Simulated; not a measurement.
C2H4BBrO: several calculations on one system

Part 1: Relaxation

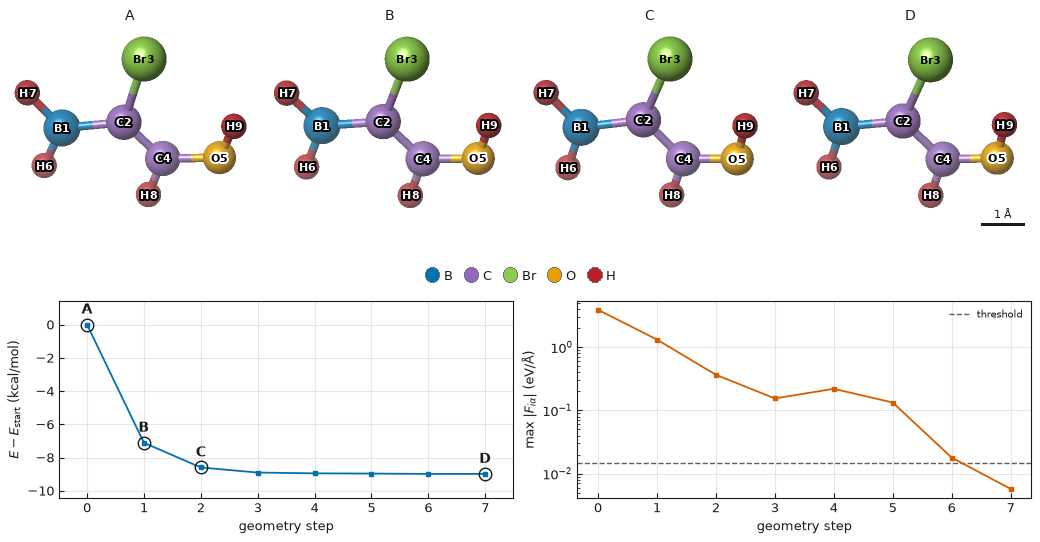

Frames of a relaxation of C$_{2}$H$_{4}$BBrO, marked on the history of the run. A ball-and-stick model, seen at a tilt.

The run was meant to prepare an end point of a later path (torsion) calculation, from a guessed geometry; whether the relaxed structure still is that end point isn't judged here.

These are results of RKS PBE0-D4/def2-SVP, not measurements.

The input:
```yaml
crystal:
  periodic: [false, false, false]
  atoms:
    - { symbol: B, position_ang: [-0.7155, 1.1895, 0.8142] }
    - { symbol: C, position_ang: [0.2187, 0.2414, 0.0951] }
    - { symbol: Br, position_ang: [2.0423, 0.7332, 0.0433] }
    - { symbol: C, position_ang: [-0.1604, -0.8793, -0.4546] }
    - { symbol: O, position_ang: [0.6027, -1.8133, -1.1095] }
    - { symbol: H, position_ang: [-1.9202, 1.0109, 0.8609] }
    - { symbol: H, position_ang: [-0.3298, 2.2358, 1.2874] }
    - { symbol: H, position_ang: [-1.2531, -1.1077, -0.4117] }
    - { symbol: H, position_ang: [1.6037, -1.6569, -1.1422] }
basis:
  gaussian: { orbitals: def2-SVP }
hamiltonian:
  xc: pbe0
  dispersion: d4
relax:
  f_tol: 0.015
  max_steps: 40
```

Command:
```bash
dft run input.yaml --threads 2 --pin off --max-ram 3072MiB --backend cpu --events-out ev --progress --plain --runs-dir out
```

**What happens along the run?**

Over 7 geometry steps the energy falls by 8.99 kcal/mol. The largest force component goes from 3.9 to 0.0057 eV/Å. The atom that moves furthest after the best rigid fit is H9 (0.23 Å). Largest moves by element: H 0.23 Å, Br 0.16 Å, O 0.06 Å, C 0.04 Å, B 0.04 Å. Near-neighbour distances that change, for instance: C4–O5 1.372 → 1.311 Å, C2–C4 1.305 → 1.364 Å, O5–H9 1.014 → 0.978 Å, C2–Br3 1.889 → 1.915 Å. Bond angles that change, for instance: C4–O5–H9 117.4° → 108.0°, B1–C2–Br3 116.5° → 122.7°, C2–B1–H6 122.5° → 117.1°. Cost: 52 s on 2 threads of AMD EPYC 7R43 64-Core Processor (Zen 3), with other jobs on the host, peak memory 0.28 GiB. From step 0 to 1: H9 moves most (0.14 Å), energy −7.11 kcal/mol. From step 1 to 2: H9 moves most (0.09 Å), energy −1.49 kcal/mol. From step 2 to 7: C2 moves most (0.04 Å), energy −0.39 kcal/mol.

```json
{"step": "0", "E − E(0), kcal/mol": "0.00", "largest force component, eV/Å": "3.9254"}
{"step": "1", "E − E(0), kcal/mol": "-7.11", "largest force component, eV/Å": "1.3242"}
{"step": "2", "E − E(0), kcal/mol": "-8.60", "largest force component, eV/Å": "0.3671"}
{"step": "3", "E − E(0), kcal/mol": "-8.90", "largest force component, eV/Å": "0.1550"}
{"step": "4", "E − E(0), kcal/mol": "-8.95", "largest force component, eV/Å": "0.2199"}
{"step": "5", "E − E(0), kcal/mol": "-8.96", "largest force component, eV/Å": "0.1335"}
{"step": "6", "E − E(0), kcal/mol": "-8.99", "largest force component, eV/Å": "0.0179"}
{"step": "7", "E − E(0), kcal/mol": "-8.99", "largest force component, eV/Å": "0.0057"}
```

Part 2: Relaxation

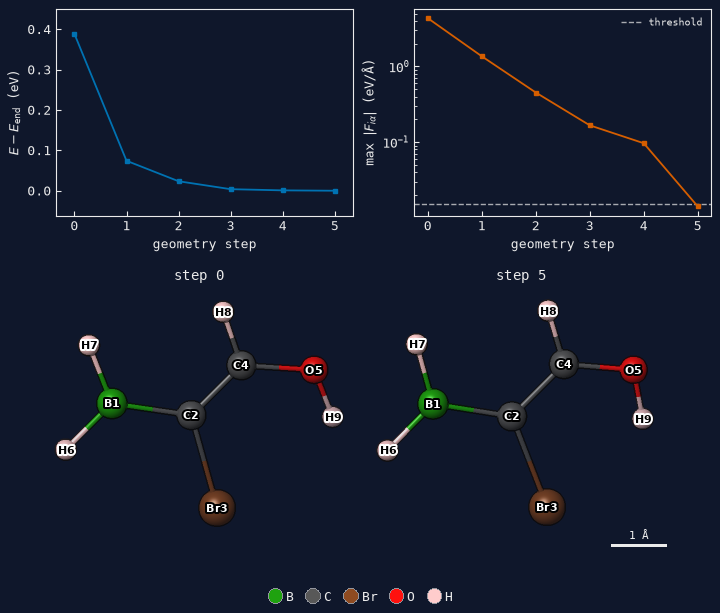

First and last geometry of a relaxation of C₂H₄BBrO, with the history of the run. The picture is a ball-and-stick view, seen at a tilt.

The run was meant to prepare an end point of a later path (torsion) calculation, from a guessed geometry; whether the relaxed structure still is that end point isn't judged here.

Method: RKS PBE0-D4/def2-SVP.

The input:
```yaml
crystal:
  periodic: [false, false, false]
  atoms:
    - { symbol: B, position_ang: [-0.7155, 1.1895, 0.8142] }
    - { symbol: C, position_ang: [0.2187, 0.2414, 0.0951] }
    - { symbol: Br, position_ang: [-0.5644, -1.30638, -0.65403] }
    - { symbol: C, position_ang: [1.49878, 0.44772, -0.04873] }
    - { symbol: O, position_ang: [2.42499, -0.33273, -0.69418] }
    - { symbol: H, position_ang: [-1.9202, 1.0109, 0.8609] }
    - { symbol: H, position_ang: [-0.3298, 2.2358, 1.2874] }
    - { symbol: H, position_ang: [1.90974, 1.36799, 0.43314] }
    - { symbol: H, position_ang: [2.08553, -1.16052, -1.1707] }
basis:
  gaussian: { orbitals: def2-SVP }
hamiltonian:
  xc: pbe0
  dispersion: d4
relax:
  f_tol: 0.015
  max_steps: 40
```

Run as
```bash
dft run input.yaml --threads 2 --pin off --max-ram 3072MiB --backend cpu --events-out ev --progress --plain --runs-dir out
```

Question: Did the run converge, and what did it change?

Answer: It converged. The largest move after the best rigid fit is that of H9, 0.24 Å. Largest moves by element: H 0.24 Å, Br 0.16 Å, O 0.05 Å, C 0.05 Å, B 0.03 Å. Near-neighbour distances that change, for instance: C4–O5 1.372 → 1.311 Å, C2–C4 1.305 → 1.365 Å, O5–H9 1.014 → 0.978 Å, C2–Br3 1.889 → 1.915 Å. Bond angles that change, for instance: C4–O5–H9 117.4° → 107.9°, B1–C2–Br3 116.5° → 122.6°, H6–B1–H7 115.2° → 120.6°. Over 5 geometry steps the energy falls by 0.389 eV. Largest force component: 4.4 eV/Å at the start, 0.014 eV/Å at the end. The run took 37 s on 2 threads of AMD EPYC 7R43 64-Core Processor (Zen 3), with other jobs on the host, peak memory 0.27 GiB.

Part 3: Path

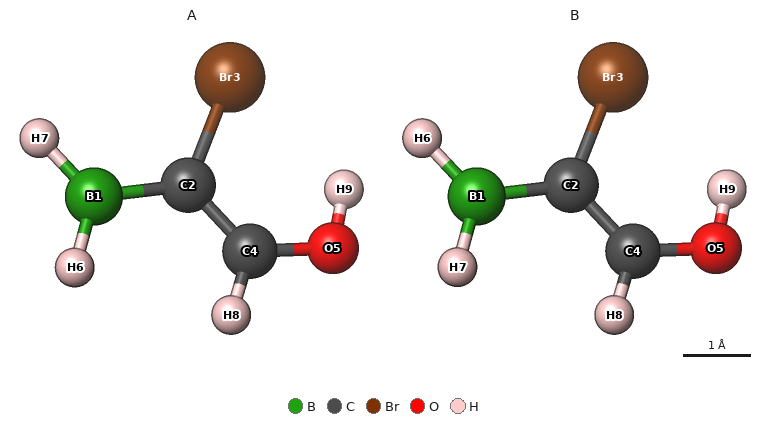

The two relaxed end points of a path for C$_{2}$H$_{4}$BBrO. The picture is a ball-and-stick view, seen from a free direction.

Computed with RKS PBE0-D4/def2-SVP.

Set-up: 9 movable images; climbing image; force threshold 0.05 eV/Å; iteration limit 24.

Start:
```xyz
9

B    -0.7125    1.2223    0.7932
C     0.2432    0.2709    0.1116
Br    2.1242    0.6078   -0.0130
C    -0.1723   -0.8953   -0.4622
O     0.5714   -1.7846   -1.0745
H    -1.8820    0.9089    0.8133
H    -0.3458    2.2527    1.3004
H    -1.2347   -1.1595   -0.4325
H     1.4970   -1.4696   -1.0535
```

End:
```xyz
9

B    -0.7128    1.2240    0.7919
C     0.2415    0.2696    0.1121
Br    2.1218    0.6100   -0.0182
C    -0.1726   -0.8986   -0.4592
O     0.5718   -1.7847   -1.0755
H    -0.3435    2.2614    1.2827
H    -1.8805    0.9054    0.8285
H    -1.2341   -1.1669   -0.4238
H     1.4968   -1.4667   -1.0557
```

What barrier does the band find between them, and by what path?

Answer. The barrier is about 0.64 eV in both directions, with image 5 at the top; the ends have the same energy. The motion is a rotation about the B1–C2 bond by about 180°. No bond forms or breaks between the ends. Bond angles that change up to the highest image, for instance: B1–C2–Br3 122.7° → 95.4°, B1–C2–C4 122.4° → 145.1°. The band converged in 8 iterations. The largest component of the band force went from 15 to 0.037 eV/Å. The climbing image converged on the top of the path. Its vibrational analysis gives one imaginary mode (93i cm⁻¹), as a transition state must have.

Energies of the converged images:

```csv
image,path (Å),E (eV)
0,0.00,0.000
1,0.46,0.065
2,0.91,0.248
3,1.37,0.471
4,1.83,0.617
5,2.28,0.642
6,2.74,0.615
7,3.20,0.464
8,3.65,0.241
9,4.11,0.061
10,4.56,0.000
```

The geometry at the top of the path:

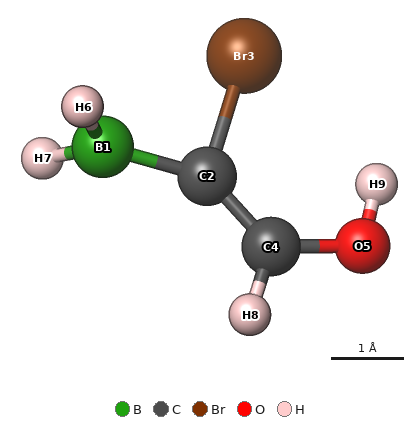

Cost: 5.8 min on 2 threads of AMD EPYC 7R43 64-Core Processor (Zen 3), with other jobs on the host, peak memory 0.29 GiB.
